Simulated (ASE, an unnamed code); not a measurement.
# Energy and forces of random hcp alloy of Co and Ru (216 atoms)

Aim: energy and forces of random hcp alloy of Co and Ru (216 atoms) at a fixed geometry.

Calculated with the unnamed code; Kohn-Sham DFT, PBEsol, PAW (set soft_2), localised support functions (medium).

## Step 1: Set-up

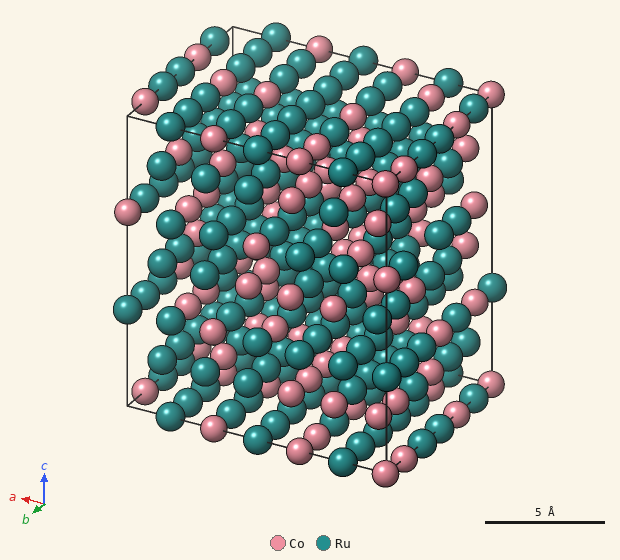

The starting structure, seen from a free direction (cobalt pink, ruthenium teal). Some periodic images of atoms are drawn too.

The cell holds 216 atoms: 70 Co and 146 Ru. Its edges and angles: a = 15.849 Å, b = 15.849 Å, c = 12.639 Å, α = 90.0°, β = 90.0°, γ = 120.0°. It derives from Co (hcp) and Ru, repeated 6×6×3. Hcp Co, 6 x 6 x 3 conventional cells, 146 of 216 Co sites given to Ru at random (x = 0.676), lattice by Vegard's rule (a = 2.642 Å, c = 4.213 Å); every coordinate displaced by a Gaussian of 0.02 Å.

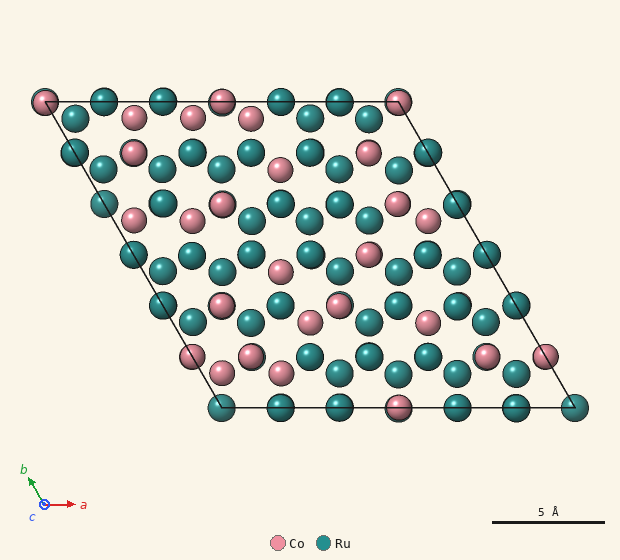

A slice 6 Å thick through the middle of the cell.

Before any run, some limits are plain. The host structure and its lattice constant were typed by rule, without a check against the phase diagram.

## Step 2: Support functions medium

One self-consistent run at the given positions yields energy and forces.

Input file input.yaml:

```yaml
crystal:
  lattice:
    - [15.849, 0.0, 0.0]
    - [-7.9245, 13.72564, 0.0]
    - [0.0, 0.0, 12.639]
  atoms:
    - { symbol: Co, position: [0.00294, 0.00201, 0.99851], spin: 1.7 }
    - { symbol: Ru, position: [0.05578, 0.11239, 0.16605] }
    - { symbol: Ru, position: [0.99901, 0.99949, 0.33235] }
    - { symbol: Co, position: [0.05727, 0.11326, 0.50006], spin: 1.7 }
    - { symbol: Co, position: [0.99922, 0.99696, 0.66778], spin: 1.7 }
    - { symbol: Co, position: [0.05668, 0.11127, 0.83356], spin: 1.7 }
    - { symbol: Ru, position: [0.00252, 0.16615, 0.00077] }
    - { symbol: Ru, position: [0.05615, 0.27599, 0.16571] }
    - { symbol: Co, position: [0.99839, 0.16633, 0.33273], spin: 1.7 }
    - { symbol: Ru, position: [0.05803, 0.28032, 0.50027] }
    - { symbol: Co, position: [0.00056, 0.16716, 0.66819], spin: 1.7 }
    - { symbol: Ru, position: [0.05505, 0.27975, 0.83457] }
    - { symbol: Co, position: [0.99991, 0.33443, 0.9978], spin: 1.7 }
    - { symbol: Co, position: [0.05571, 0.44566, 0.16585], spin: 1.7 }
    - { symbol: Ru, position: [0.00107, 0.33423, 0.33165] }
    - { symbol: Ru, position: [0.05633, 0.44675, 0.49803] }
    - { symbol: Ru, position: [0.00037, 0.33435, 0.66583] }
    - { symbol: Co, position: [0.05771, 0.44733, 0.83377], spin: 1.7 }
    - { symbol: Ru, position: [0.99967, 0.49907, 0.99972] }
    - { symbol: Ru, position: [0.05461, 0.60805, 0.16621] }
    - { symbol: Co, position: [0.9991, 0.49889, 0.32948], spin: 1.7 }
    - { symbol: Co, position: [0.05788, 0.61277, 0.49943], spin: 1.7 }
    - { symbol: Ru, position: [0.0005, 0.50037, 0.66792] }
    - { symbol: Ru, position: [0.05588, 0.61167, 0.83349] }
    - { symbol: Ru, position: [0.99834, 0.6654, 0.00015] }
    - { symbol: Co, position: [0.05385, 0.77836, 0.16769], spin: 1.7 }
    - { symbol: Ru, position: [0.00023, 0.66646, 0.33227] }
    - { symbol: Ru, position: [0.05453, 0.77964, 0.50125] }
    - { symbol: Ru, position: [0.99675, 0.66336, 0.66798] }
    - { symbol: Ru, position: [0.05697, 0.7796, 0.83269] }
    - { symbol: Co, position: [0.99985, 0.83265, 0.9983], spin: 1.7 }
    - { symbol: Co, position: [0.05378, 0.94365, 0.16791], spin: 1.7 }
    [... 178 atom lines left out ...]
    - { symbol: Ru, position: [0.83325, 0.83485, 0.99935] }
    - { symbol: Ru, position: [0.88916, 0.94231, 0.16676] }
    - { symbol: Co, position: [0.83285, 0.8352, 0.33153], spin: 1.7 }
    - { symbol: Ru, position: [0.88801, 0.9435, 0.50083] }
    - { symbol: Co, position: [0.83173, 0.83166, 0.6669], spin: 1.7 }
    - { symbol: Ru, position: [0.88949, 0.94704, 0.83755] }
magnetization:
  spin_polarized: true
kpoints:
  mp_grid: { grid: [1, 1, 2] }
hamiltonian:
  xc: pbesol
scf:
  occupations: { method: cold, width: 0.15 }
  eigensolver: { kind: { support_functions: { accuracy: medium } } }
  max_iter: 150
output:
  forces: true
  stress: true
  eigenvalues: true
  write_density: true
  write_potential: true
  volumetric_format: npy
```

On the command line:

```bash
> dft run input.yaml --threads 32 --pin off --max-ram 143360MiB --backend cuda --events-out ev --progress --plain --runs-dir out
```

Numbers of over 12 decimals in the logs are rounded to 6 here.

Log:

```text
Warning: scf.eigensolver.kind.support_functions: disabling space-group detection — the functions' gradient is summed over unrotated k-points, so no spatial operation reduces the k-mesh or symmetrises the density; time reversal is kept, so that k and −k are solved as one point where they differ and the mesh holds both, and exact exchange and, on two spinor components, a DFT+U term hold to it where the run has them: [...]
Warning: no check for spin states of lower energy is made in this run (scf.lower_state_search: light). The run can end over another state (by tenths of an eV in cells tried, by over 1 eV under hybrids) or in an unstable one: set starting moments, hold other totals of two channels (2 μB apart; [...]
settings of this run that can trade accuracy for cost: scf.eigensolver.kind.support_functions [...]
Engine: dft, aarch64-unknown-linux-gnu
Pseudopotentials: kind: paw
Pseudopotential: Co, paw, valence charge 17, recommended cutoff 420 eV (normal), Co.paw
Pseudopotential: Ru, paw, valence charge 16, recommended cutoff 420 eV (normal), Ru.paw
[... 3 lines on functional and potentials left out ...]
device memory: the entry about to start is reckoned to put 14.9 GiB on a device that reports 182.5 GiB free
GPU FFT provider: cuFFT
GPU libraries: cuBLAS 13.8.1, cuFFT 12.4.0, cuSOLVER 12.3.2
GPU matrix products: emulated (plane waves: as basis.precision tells), large ones in fixed point in workspaces of 1.00 GiB
Crystal: 216 atoms, lattice volume = 2749.459 Å³
Basis set: ecut = 420 eV, 53701 PW (Γ), exchange–correlation on 216×216×180 points (8 copies of the dense FFT grid, shifted against one another)
Bands: 2187, of which v1, the nominal top of the filled ones, is band 1763 counted from 1 (1762 counted from 0)
Symmetry: 1 space group operations
k-points: 2
[... 7 lines on functional and potentials left out ...]
Initial density: superposition of atomic densities (chi_scale 0.1, normalization cell)
Starting moments: Σ|m| = 119 μB on 70 of 216 sites
Other spin states: not tried
Initial wavefunctions: pseudopotential atomic-orbital guess
GPU buffer pool allocated for 1049760 grid points (all kernels)
Eigensolver: Support functions (medium, 72×72×60 points, laid for a spacing of at most 0.220337 Å, radius 3.625008 Å, 2 species' potentials softened for the grid, 1 wholly corrected for its errors in the mean over positions, 2 with the egg-box correction, energy correction by stochastic trace)
Functional: x = pbesol(κ = 0.804, μ = 0.123457), c = pbesol(β = 0.046)
SCF iter   1: F=—  HF=-1205923.796338 eV  |F-HF|=—  |Δ(HF+E_count)|=         —  Δρ=2.35e-1 (↑9.56e-2 ↓2.35e-1)  dr2=3.80e3  dr2_m=1.98e2  M=27.292 μB ∫|m|=33.027 μB  β_m=0.30  ethr=1.00e-1
[...]
SCF iter  40: F=—  HF=-1205693.447099 eV  |F-HF|=—  |Δ(HF+E_count)|=   4.70e-3  S|Δr|=    0.00e0  Δρ=6.34e-6 (↑4.83e-6 ↓6.34e-6)  dr2=1.10e-6  dr2_m=5.48e-7  M=88.696 μB ∫|m|=100.757 μB  β_m=1.20  ethr=3.26e-11  κ⁻¹=4.7e-3(r=8)
SCF iter  41: F=—  HF=-1205693.451568 eV  |F-HF|=—  |Δ(HF+E_count)|=   4.47e-3  S|Δr|=    0.00e0  Δρ=5.86e-6 (↑3.74e-6 ↓5.86e-6)  dr2=1.14e-6  dr2_m=3.79e-7  M=88.693 μB ∫|m|=100.753 μB  β_m=1.20  ethr=3.12e-11  κ⁻¹=5.7e-3(r=8)
SCF iter  42: F=-1205693.455828 eV  HF=-1205693.455828 eV  |F-HF|=1.26e-8  |Δ(HF+E_count)|=   4.26e-3  S|Δr|=    0.00e0  Δρ=4.01e-6 (↑2.43e-6 ↓4.01e-6)  dr2=7.35e-7  dr2_m=1.12e-7  M=88.692 μB ∫|m|=100.751 μB  ethr=3.12e-11
SCF 1 converged in 42 iterations: F = -1205693.687991 eV  dr2 = 7.35e-7
[...]
this state was not tested for a lower state beside it, because cold or Methfessel-Paxton smearing, or corrected tetrahedra, fill the levels in a way that the test cannot read (fill_not_monotonic; see scf.lower_state_search)
SCF converged after 42 iterations
Magnetization: 88.6921 μB (1807.3461 up, 1718.6539 down)
Absolute magnetization: 100.8538 μB (∫|ρ↑−ρ↓|, with the PAW one-centre terms)
Spin contamination: not available (support functions keep no orbitals)
Per-site moments (μB) at R_I (Å): [(1.362405, 1.056857), (0.037365, 1.053414), (0.065041, 1.061701), (1.551872, 1.067739), (1.515518, 1.057576), [...]
Free energy (F): -1205693.687991 eV
Harris-Foulkes:  -1205693.687991 eV  (|F-HF|=1.26e-8)
Internal energy: -1205693.892629 eV  (E = F + TS)
E sigma→0 (E₀):  -1205693.756204 eV
Entropy (-TS):   0.204638 eV (0.947 meV/atom)
Fermi energy:    22.023551 eV
Step filling:    the computed levels leave a gap of 0.0025 eV = 0.0 smearing widths at the electron count; against every level under it full and every level over it empty, smearing changes F+E_penalty+E_count by +48.171 meV and its σ→0 estimate by -20.042 meV
--- Per-component energies (eV) ---
  E_band       = -24465.760177
  E_kinetic    = 106825.397443
  E_local      = -389173.055453  (includes V_loc(G=0)·N_el)
  E_nonlocal   = 82206.406137
  E_softening  = 0.065248  (part of E_nonlocal)
  E_grid_corr  = -0.058975  (part of E_nonlocal)
  E_hartree    = 145665.406605
  E_xc         = -38713.167958
  E_vxc        = -49173.134764  (∫ρ·V_xc dr)
  E_paw        = -600049.367686  (= ΣΔE_a)
  E_vpaw       = -66481.949205  (= ΣTr[D̂ρ^β])
  E_aug_tail   = -0.028180  (compensation charges beyond the density's cutoff)
  E_ewald      = -512505.421933
  E_core_change = 50.170560  (= ΣΔE_core)
  E_smearing   = 0.204638  (= −TS)
  E_closure    = -0.000000  (closes the sum)
  E_support_correction = -0.232164  (second-order, or where that is not computed along the SCF)
  E_support_correction_error = 2.3e-2  (of E_support_correction; not in F)
  Σ components = -1205693.687991   (vs F -1205693.687991, Δ=0.00e0)
--- Forces (eV/Å), atoms counted from 1 ---
[... 216 lines of forces left out ...]
  max |Σ_I F_I| component: 3.45e-2 eV/Å
--- Stress (GPa, compression-positive) ---
       -4.563885       0.037569       0.157790
        0.037569      -4.449517       0.079396
        0.157790       0.079396      -8.347444
  P = ⅓ Tr σ = -5.7869 GPa (-57.869 kbar)
--- Band table (eV) ---
[... left out ...]
```

It took 72 s on 1 × NVIDIA GB200 with 32 threads of Arm Neoverse V2, shared host; peak memory 1.9 GiB.

That memory is the host's; the program planned up to 14.9 GiB on the GPU. Forces of this run were stored rounded, and per-atom blocks of the log weren't kept.

The program notes that the band table was not solved further than the SCF left it, lower spin states were not checked, the stability of the SCF solution was not settled and it switched symmetry off.

Numbers from this run:

```
free energy                             : -1205693.6880 eV
free energy per atom                    : -5581.9152 eV/atom
SCF cycles                              : 42
pressure                                : -5.787 GPa
r.m.s. force component                  : 0.3961 eV/Å
longest force                           : 1.463 eV/Å
Fermi energy                            : 22.02 eV
levels partly filled by over 2 per cent : 117
total moment                            : 88.69 μB
absolute moment                         : 100.9 μB
```

Length of the force by element:

```csv
element,coordination,atoms,mean length of the force (eV/Å),spread,least,most
Co,all,70,0.397,0.158,0.145,0.912
Ru,all,146,0.711,0.321,0.0986,1.46
```

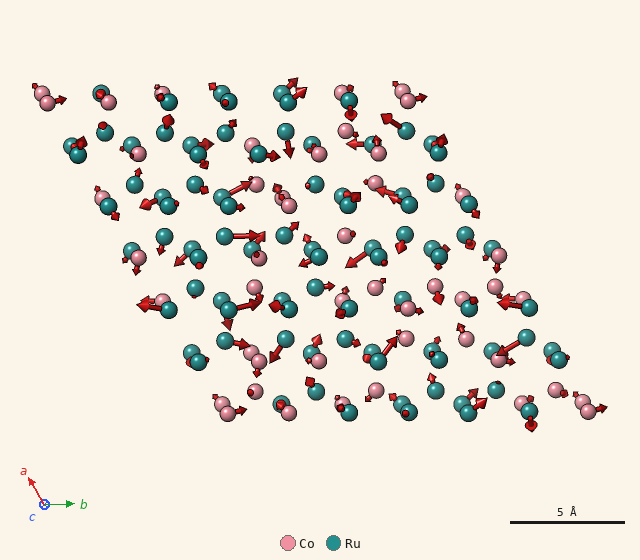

Forces as arrows; the longest in the cell is 1.46 eV/Å. Drawn is a slice 4 Å thick, seen along the normal of the ab plane.

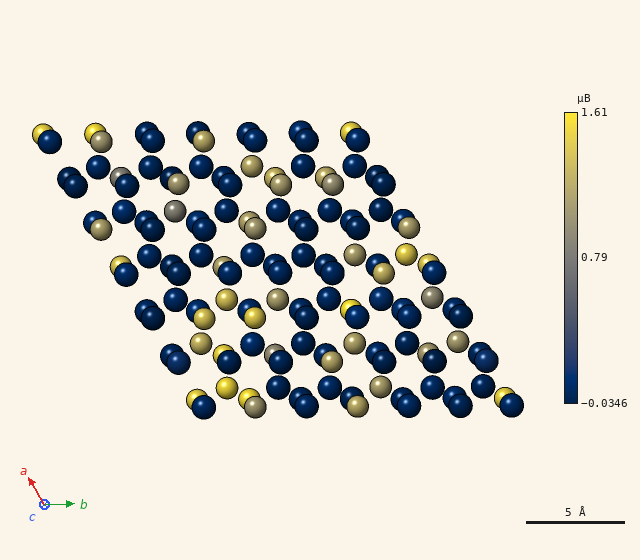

Atoms coloured by their magnetic moment. Drawn is a slice 4 Å thick, seen along the normal of the ab plane.

Magnetic moments by element:

```csv
element,coordination,atoms,mean moment (μB),spread,least,most
Co,all,70,1.23,0.209,0.613,1.61
Ru,all,146,0.0428,0.0376,-0.0346,0.175
```

The levels nearest the highest filled one (over half full), pooled over k-points and spins:

```csv
level less the highest filled one (eV),occupation
-0.0076,0.55
-0.0048,0.536
-0.0035,0.53
-0.0028,0.526
-8.0e-4,0.516
0,0.512
0.0034,0.495
0.0043,0.491
0.0069,0.478
0.0077,0.474
0.0118,0.454
0.0125,0.451
```

The cell holds a total moment of 88.7 μB; no search proves this magnetic order the lowest.

## Step 3: Local order

These statistics describe the geometry on which the runs were made.

Density 11.4 g/cm³, 12.73 Å³ an atom.

Pair distribution functions g(r), in bins of 0.2 Å:

```csv
r (Å),total,Ru-Ru,Ru-Co,Co-Co
2.50,2.42,2.36,2.48,2.44
2.70,6.41,6.29,6.72,5.66
2.90,0.00,0.00,0.00,0.00
3.10,0.00,0.00,0.00,0.00
3.30,0.00,0.00,0.00,0.00
3.50,0.00,0.00,0.00,0.00
3.70,2.21,2.13,2.38,1.86
3.90,0.00,0.00,0.00,0.00
4.10,0.18,0.17,0.18,0.20
4.30,0.39,0.41,0.37,0.40
4.50,3.96,4.00,3.93,3.95
4.70,0.42,0.41,0.41,0.55
4.90,2.05,2.15,1.86,2.47
5.10,0.40,0.39,0.44,0.32
5.30,1.09,1.07,1.13,1.01
5.50,0.00,0.00,0.00,0.00
5.70,0.00,0.00,0.00,0.00
5.90,1.75,1.73,1.80,1.65
6.10,0.39,0.38,0.43,0.26
6.30,1.21,1.19,1.23,1.20
6.50,1.42,1.41,1.46,1.35
6.70,1.25,1.26,1.23,1.31
6.90,2.10,2.16,2.03,2.15
7.10,1.08,1.05,1.11,1.14
7.30,0.00,0.00,0.00,0.01
7.50,1.08,1.08,1.07,1.10
7.70,0.00,0.00,0.00,0.00
7.90,0.97,0.96,0.98,0.94
```

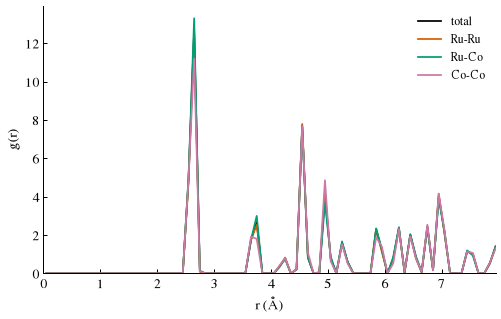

Pair distribution functions.

Neighbours by pair of elements; one cutoff, the widest of the pairs' first minima of g(r), serves all pairs of this metal:

```csv
pair A-B,cutoff (Å),bonds,mean length (Å),spread (Å),shortest (Å),B about A,A about B
Ru-Ru,3.08,580,2.62,0.034,2.52,7.95,7.95
Ru-Co,3.08,592,2.62,0.035,2.52,4.05,8.46
Co-Co,3.08,124,2.62,0.037,2.52,3.54,3.54
```

How many atoms have how many bonded neighbours:

```csv
element,mean,12
Co,12,70
Ru,12,146
```

First main peaks of g(r), for some of the pairs, lie near 2.62 Å (Ru-Ru), 2.62 Å (Ru-Co) and 2.62 Å (Co-Co). By these cutoffs all Co atoms have 12 and all Ru atoms have 12 bonded neighbours.

A closer look about Ru216, which bears the longest force: 13 atoms, nearest first, numbered in the order of the input, with positions taken from that point.

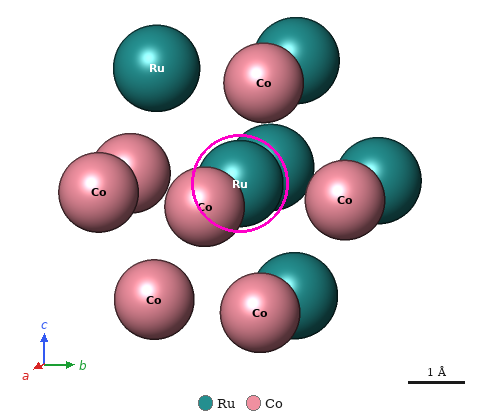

The atoms of the table, within 2.7 Å (arrows a, b, c point along x, y, z); some may hide others; the central atom is ringed.

```csv
atom,x,y,z,distance (Å),bonds,moment (μB),Fx,Fy,Fz (eV/Å)
Ru216,0.00,0.00,0.00,0.00,12,0.15,1.15,-0.55,-0.73
Ru211,0.00,-1.54,2.04,2.56,12,0.04,0.49,-0.78,0.00
Co1,1.36,0.75,2.03,2.56,12,1.36,0.29,-0.07,0.09
Ru181,-1.31,0.73,2.08,2.57,12,0.03,-0.02,0.05,-0.38
Ru186,-1.30,2.25,-0.05,2.60,12,0.07,0.34,0.06,-0.37
Co5,1.34,0.69,-2.15,2.62,12,1.52,-0.18,0.58,0.07
Co6,1.35,2.25,-0.05,2.63,12,1.58,0.08,-0.15,-0.27
Ru185,-1.30,0.70,-2.19,2.64,12,-0.03,0.39,0.48,0.58
Ru180,-2.65,-0.05,-0.06,2.65,12,0.00,0.27,-0.04,0.34
Co36,2.66,-0.04,-0.07,2.66,12,1.23,-0.32,0.22,0.26
Co210,1.35,-2.30,-0.05,2.67,12,1.52,-0.23,0.19,-0.08
Co174,-1.30,-2.33,-0.06,2.67,12,1.04,0.14,-0.18,-0.04
Co215,0.00,-1.58,-2.16,2.68,12,1.23,0.49,0.21,0.25
```

The column of bonds counts only the pairs Ru-Ru within 3.08 Å, Ru-Co within 3.08 Å, Co-Co within 3.08 Å; other neighbours, such as metal atoms beside each other in a compound, aren't counted, and periodic images can show an atom twice.

## Step 4: Outcome

* free energy per atom: -5581.9152 eV/atom
* density: 11.4 g/cm³
* pressure: -5.787 GPa
* r.m.s. force component: 0.3961 eV/Å
* wall time of the 1 DFT run: 72 s

117 levels are partly filled, by over 2 % (on the run's k-points), as in a metal. The cell holds a total moment of 88.7 μB; no search proves this magnetic order the lowest. By these cutoffs all Co atoms have 12 and all Ru atoms have 12 bonded neighbours.

**Limits.** The geometry was built by rule, was displaced at random and isn't relaxed at this level: its force components are 0.40 eV/Å r.m.s. The run was spin polarised, started with 70 parallel moments, ending at 88.7 μB in the cell; that starting order needn't be the real material's, and it bears on forces, charges and levels. The stress is far from hydrostatic: its diagonal is -4.6, -4.4, -8.3 GPa, compression counted positive. Lower spin states were not checked. The pressure of -5.8 GPa means that a free cell would contract at this level.

[Logs are printed without paths, hosts, clocks, repeated set-up lines and the standing remarks that a program may print on its own settings, such as how far it seeks lower states.]

[Hosts, paths, dates, database ids (printed as entryN), source tags and the programs' standing remarks are cut or masked in the printed files.]
